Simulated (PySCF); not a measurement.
## Run report: C2H8Ge, spin–spin coupling calculation

System: C2H8Ge, SMILES C[CH2][GeH3].
Method: B3LYP/pcseg-1 H:pcJ-1 indirect spin-spin coupling, non-relativistic, gas phase (PySCF 2.14.0).

The geometry comes from this level: GFN2-xTB, MD frame at 12055.5 fs, 600 K.

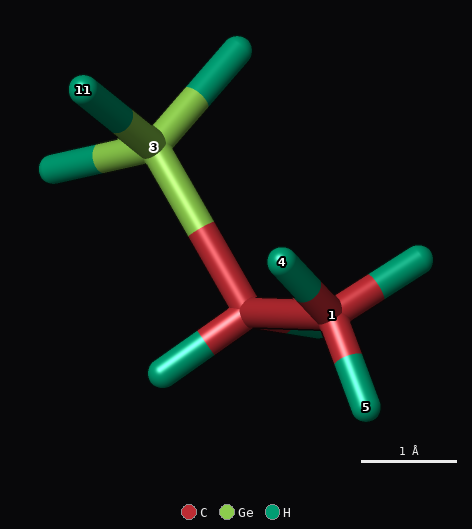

*The structure as given in the input (stick view, seen at a tilt; atoms are numbered from 1 in the order of the input). Sticks mark near contacts.*

Bond lengths as drawn: C–C 1.57 Å, C–Ge 2.02 Å, C–H 1.10 to 1.12 Å and Ge–H 1.47 to 1.61 Å.

**Key numbers**

- outcome: converged
- total energy: −2157.818091 hartree
- HOMO: −7.89 eV
- LUMO: 0.54 eV
- dipole moment: 0.73 D
- hardware: 1 CPU thread, shared host
- wall time: 6.5 s
- peak memory: 0.7 GiB

**Notes**

Spin–orbit coupling is left out, which matters for the heavy atoms.

**Input file**
```
{"job": {"kind": "j", "xc": "B3LYP", "basis": {"default": "pcseg-1", "H": "pcJ-1"}, "nuclei": ["H"]}, "charge": 0, "multiplicity": 1}
C     -6.763207     2.666421     0.345095
C     -7.156220     2.680200     1.863659
Ge    -8.857175     1.648803     2.236988
H     -7.683295     2.685157    -0.261359
H     -6.038460     3.407545    -0.029684
H     -6.284977     1.665076     0.210911
H     -6.313013     2.192406     2.364679
H     -7.528070     3.644839     2.272468
H     -9.322727     2.054235     3.590204
H     -8.561093     0.212792     2.374358
H    -10.096505     1.887656     1.243490
```

The first line tells a small driver script what to run in PySCF; the rest is the geometry in Å.

Launched with:
```bash
OMP_NUM_THREADS=1 python <driver script> task.json out
```

**Log**
```
coarse grid: 37552 points
cycle   1  E = -2157.7891759512  dE = -7.811e-01  |g| = 3.305e-01  |ddm| = 2.627e+00
cycle   2  E = -2157.7685211436  dE =  2.065e-02  |g| = 4.211e-01  |ddm| = 7.381e-01
cycle   3  E = -2157.8176526535  dE = -4.913e-02  |g| = 4.111e-02  |ddm| = 4.388e-01
cycle   4  E = -2157.8180829958  dE = -4.303e-04  |g| = 1.516e-02  |ddm| = 5.684e-02
cycle   5  E = -2157.8181399735  dE = -5.698e-05  |g| = 4.110e-03  |ddm| = 1.622e-02
cycle   6  E = -2157.8181441664  dE = -4.193e-06  |g| = 7.232e-04  |ddm| = 3.965e-03
final grid: 78432 points
cycle   7  E = -2157.8180909563  dE = -3.900e-08  |g| = 7.298e-04  |ddm| = 2.288e-03
cycle   8  E = -2157.8180909464  dE =  9.948e-09  |g| = 7.754e-04  |ddm| = 1.905e-03
cycle   9  E = -2157.8180911104  dE = -1.640e-07  |g| = 9.655e-05  |ddm| = 9.038e-04
cycle  10  E = -2157.8180911129  dE = -2.538e-09  |g| = 7.129e-06  |ddm| = 1.003e-04
cycle  11  E = -2157.8180911130  dE = -1.273e-11  |g| = 2.965e-06  |ddm| = 1.000e-05
```

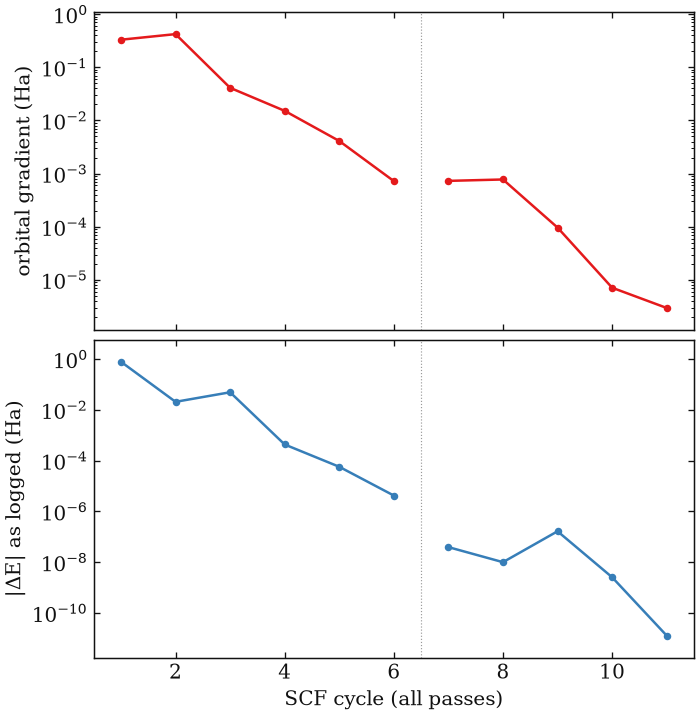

*Convergence of the self-consistent field: orbital gradient and size of the energy change against the SCF cycle. The dotted line marks the change from a coarse to the final integration grid.*

The first 6 cycles use a coarse grid, the final grid takes over at cycle 7, and the field converges after 11 cycles in all.

```
converged SCF energy = -2157.8180911130

Indirect spin-spin couplings (Hz)
  i      j    bonds     total        FC       PSO       DSO        SD
  3 H    4 H    2    -10.787   -10.476     2.286    -2.598         -
  3 H    5 H    2    -14.233   -14.181     2.038    -2.090         -
  3 H    6 H    3     10.293    10.848     1.782    -2.337         -
  3 H    7 H    3      0.734     0.552     0.758    -0.575         -
  3 H    8 H    4     -1.586     0.912     0.451    -2.949         -
  3 H    9 H    4     -1.220    -0.061     0.224    -1.383         -
  3 H   10 H    4      0.786    -0.103    -0.587     1.477         -
  4 H    5 H    2    -15.754   -15.544     2.055    -2.266         -
  4 H    6 H    3      0.952     1.001     0.851    -0.900         -
  4 H    7 H    3      6.946     6.818     0.701    -0.573         -
  4 H    8 H    4      2.663     3.929     0.707    -1.973         -
  4 H    9 H    4     -0.921    -0.020     0.763    -1.664         -
  4 H   10 H    4     -0.988    -0.510     0.629    -1.108         -
  5 H    6 H    3      7.640     6.876    -0.203     0.967         -
  5 H    7 H    3     14.765    15.297     1.832    -2.364         -
  5 H    8 H    4     -2.427    -0.278     0.595    -2.744         -
  5 H    9 H    4      0.237    -0.001    -0.161     0.399         -
  5 H   10 H    4     -0.718    -0.080     0.343    -0.981         -
  6 H    7 H    2     -3.493    -3.647     2.470    -2.316         -
  6 H    8 H    3     -1.426    -0.412     0.404    -1.418         -
  6 H    9 H    3      1.141     1.222     0.047    -0.128         -
  6 H   10 H    3      7.209    10.010     0.869    -3.670         -
  7 H    8 H    3      3.466     3.182    -0.177     0.461         -
  7 H    9 H    3      1.688     5.228     0.856    -4.396         -
  7 H   10 H    3     -2.306    -0.963     0.263    -1.606         -
  8 H    9 H    2      0.262     3.678     0.637    -4.052         -
  8 H   10 H    2      7.436    10.637     0.589    -3.790         -
  9 H   10 H    2     10.913    14.927     0.656    -4.671         -
```

Hardware used: one thread of Intel Xeon 6985P-C. The machine was shared with other jobs.
